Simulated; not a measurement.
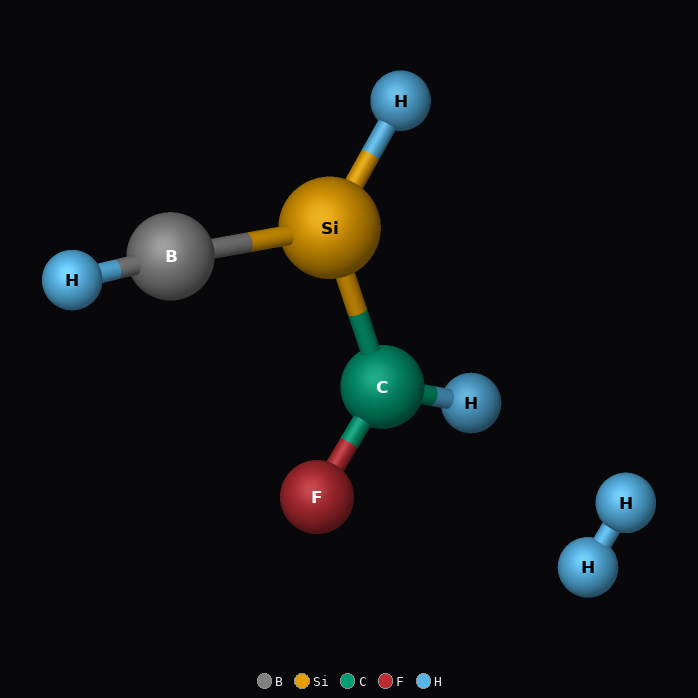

Source: calculation with the program.

Ball-and-stick drawing of a structure. Every bond is drawn as one stick, whatever its order.

Charge +1, singlet.

Identify the structure.

Formula CH5BFSi(+). Judged by distances it falls into 2 fragments: CH3BFSi, H2. The point group is C1. Coordination: 1 B linear; 1 Si trigonal planar; 1 C trigonal planar.

Cost: the PBE0-D4/def2-TZVP run behind this (9 atoms in its input) needed 81 s of wall time on 2 threads of AMD EPYC 7571. The host was shared, and the program was a development build.
